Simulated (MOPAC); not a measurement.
# C3H5F3 (SMILES CC(F)C(F)F) at PM6-D3H4

Aim: the vertical ionisation energy of C3H5F3 at PM6-D3H4, from 2 runs. 

Program for the calculation: MOPAC 23.2.5.

10 further runs of the same task are left out: 3 that didn't finish, 7 set aside as unsound or not needed.

### Step 1. The molecule

The species is C3H5F3 (11 atoms), meant as a singlet with charge 0. SMILES: `CC(F)C(F)F`. The shape was relaxed beforehand at PM6-D3H4. This is one conformer, not always the lowest.

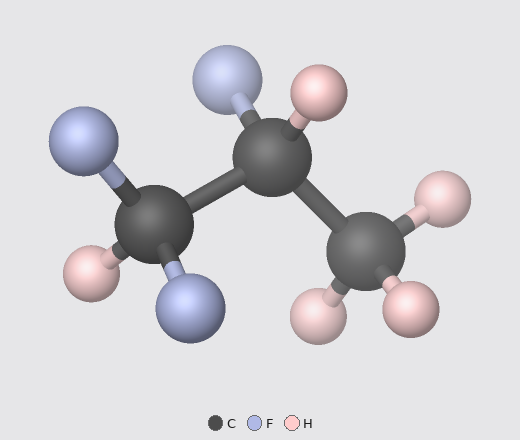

The structure, seen from a chosen angle (carbon dark grey, fluorine light blue, hydrogen pink).

### Step 2. The harmonic vibrations at PM6-D3H4

calc.mop reads:

```
PM6-D3H4 CHARGE=0 THERMO FORCE SINGLET AUX(PRECISION=6) THREADS=1
C3H5F3 frequencies
CC(F)C(F)F
C 0.192005 1 -0.882055 1 0.958906 1
C 0.569194 1 0.174141 1 -0.070870 1
F 1.406353 1 -0.398331 1 -0.999337 1
C -0.662073 1 0.686446 1 -0.860766 1
F -0.334172 1 1.776203 1 -1.601543 1
F -1.580399 1 1.210127 1 -0.007787 1
H 1.114808 1 -1.325174 1 1.406354 1
H -0.401240 1 -1.705476 1 0.497653 1
H -0.408490 1 -0.422151 1 1.778769 1
H 1.148918 1 1.014778 1 0.386668 1
H -1.160558 1 -0.062049 1 -1.517360 1
```

Started as:

```
$ mopac calc.mop
```

calc.out:

```text
MOPAC v23.2.5
PM6-D3H4 CALCULATION RESULTS
[...]
           Empirical Formula: C3 H5 F3  =    11 atoms
      MOLECULAR POINT GROUP   :   C1
[...]
 DIPOLE           X         Y         Z       TOTAL
 POINT-CHG.    -2.216     0.308    -0.266     2.253
 HYBRID         0.193    -0.046     0.047     0.204
 SUM           -2.023     0.262    -0.218     2.052
          GRADIENT NORM =   0.09719
[...]
          ZERO POINT ENERGY      47.132 KCAL/MOL
[...]
 FREQUENCY            47.85         C  1 -- C  2         +18.2% (799.6%)      0.0%
[...]
 FREQUENCY           161.69         C  1 -- H  8         +33.2% (357.8%)      1.8%
[...]
 FREQUENCY          2656.16         C  1 -- H  8         +35.4% ( 61.3%)     98.7%
[...]
 FREQUENCY          2660.86         C  1 -- H  9         +53.3% ( 75.8%)     98.8%
[...]
 FREQUENCY          2674.82         C  2 -- H 10         +48.7% ( 71.2%)    100.0%
[...]
 FREQUENCY          2851.34         C  1 -- H  8         +34.3% ( 55.0%)     97.6%
[...]
   TEMP. (K)   PARTITION FUNCTION   H.O.F.    ENTHALPY  HEAT CAPACITY ENTROPY
                                   KCAL/MOL   CAL/MOLE    CAL/K/MOL  CAL/K/MOL
 298.00  VIB.     0.2883D+02                  2289.3401    15.6156    14.3624
         ROT.     0.1606D+06                   888.2803     2.9808    26.8009
         INT.     0.4631D+07                  3177.6204    18.5964    41.1634
         TRA.     0.9389D+27                  1480.4672     4.9680    39.6576
         TOT.                     -161.686    4658.0876    23.5644    80.8210
 200.00  VIB.     0.8152D+01                  1015.3558    10.4599     9.2464
         ROT.     0.8831D+05                   596.1613     2.9808    25.6123
[...]
           FORCE CONSTANT IN CARTESIAN COORDINATES (Millidynes/A)
    ATOM   CHEMICAL       X               Y               Z
   NUMBER   SYMBOL  FORCE CONSTANT  FORCE CONSTANT  FORCE CONSTANT
      1       C        7.024825        6.400798        6.258260
      2       C        7.621173        7.866441        6.778989
      3       F        1.372965        6.092539        0.691872
      4       C        8.033905        8.295028        6.871926
      5       F        7.257584        0.996545        0.740019
      6       F        1.897074        6.419804        0.729842
      7       H        1.168298        1.618404        2.725908
      8       H        1.228194        1.180577        3.133260
      9       H        1.169831        3.704124        0.647989
     10       H        1.221557        1.339789        3.003392
[...]
 * JOB ENDED NORMALLY *
[...]
```

Run time: 0.18 s. Hardware: 1 thread of Arm Neoverse V2, shared host.

### Step 3. The doublet cation: a single-point energy at PM6-D3H4

c3h5f3.mop reads:

```
PM6-D3H4 1SCF CHARGE=1 DISP AUX(PRECISION=9) THREADS=1
C3H5F3 energy

C      0.192005 1    -0.882055 1     0.958906 1
C      0.569194 1     0.174141 1    -0.070870 1
F      1.406353 1    -0.398331 1    -0.999337 1
C     -0.662073 1     0.686446 1    -0.860766 1
F     -0.334172 1     1.776203 1    -1.601543 1
F     -1.580399 1     1.210127 1    -0.007787 1
H      1.114808 1    -1.325174 1     1.406354 1
H     -0.401240 1    -1.705476 1     0.497653 1
H     -0.408490 1    -0.422151 1     1.778769 1
H      1.148918 1     1.014778 1     0.386668 1
H     -1.160558 1    -0.062049 1    -1.517360 1
```

Started as:

```
$ mopac c3h5f3.mop
```

c3h5f3.out (excerpt; [...] marks lines left out):

```text
MOPAC v23.2.5
PM6-D3H4 CALCULATION RESULTS
[...]
           Empirical Formula: C3 H5 F3  =    11 atoms
      MOLECULAR POINT GROUP   :   C1
[...]
     SCF FIELD WAS ACHIEVED
[...]
                              SUM =        117.54004 KCAL/MOL = FINAL HEAT OF FORMATION
          TOTAL ENERGY            =      -1837.37118 EV
          ELECTRONIC ENERGY       =      -5420.50287 EV
          CORE-CORE REPULSION     =       3583.13168 EV
          COSMO AREA              =        118.06 SQUARE ANGSTROMS
          COSMO VOLUME            =        105.67 CUBIC ANGSTROMS
          IONIZATION POTENTIAL    =         18.942151 EV
          ALPHA SOMO LUMO (EV)    =        -18.942 -4.831
          BETA  SOMO LUMO (EV)    =        -19.141-11.739
          NO. OF ALPHA ELECTRONS  =         19
          NO. OF BETA  ELECTRONS  =         18
          MOLECULAR WEIGHT        =         98.0677         POINT GROUP:  C1
[...]
                             CARTESIAN COORDINATES
   1    C        0.192005000    -0.882055000     0.958906000
[...]
              NET ATOMIC CHARGES AND DIPOLE CONTRIBUTIONS
  ATOM NO.   TYPE          CHARGE      No. of ELECS.   s-Pop       p-Pop
    1          C          -0.498093        4.4981     1.11837     3.37973
    2          C           0.096388        3.9036     1.18481     2.71880
    3          F          -0.044032        7.0440     1.97656     5.06747
    4          C           0.219412        3.7806     1.21479     2.56580
    5          F          -0.041321        7.0413     1.97516     5.06616
    6          F          -0.050815        7.0508     1.97494     5.07588
    7          H           0.277666        0.7223     0.72233
    8          H           0.254443        0.7456     0.74556
    9          H           0.227979        0.7720     0.77202
   10          H           0.289087        0.7109     0.71091
   11          H           0.269287        0.7307     0.73071
 DIPOLE           X         Y         Z       TOTAL
 POINT-CHG.     0.304    -2.907     2.588     3.904
 HYBRID         0.158     0.182    -0.086     0.255
 SUM            0.462    -2.725     2.502     3.728
[...]
                    (S**2)  =    0.756112
[...]
 * JOB ENDED NORMALLY *
[...]
```

Run time: 0.04 s. Hardware: 1 thread of Arm Neoverse V2, shared host.

### Step 4. Results

At PM6-D3H4:

```
                                          quantity            value
                run 2, PM6-D3H4: heat of formation  -161.7 kcal/mol
       run 2, PM6-D3H4: lowest harmonic wavenumber          48 cm⁻¹
      run 2, PM6-D3H4: highest harmonic wavenumber        2851 cm⁻¹
                run 2, PM6-D3H4: zero-point energy     197.2 kJ/mol
                      doublet cation: total energy     -67.52215 Eh
        doublet cation: HOMO energy (over α and β)        -18.94 eV
                 doublet cation: dispersion energy     -4.41 kJ/mol
                 doublet cation: heat of formation   117.5 kcal/mol
                              doublet cation: ⟨S²⟩            0.756
vertical ionisation energy (to the doublet cation)        12.108 eV
```

**Reading.** The vertical ionisation energy comes to 12.11 eV (279 kcal/mol). All 27 modes (run 2, PM6-D3H4) are real, so the shape is a minimum at this level.
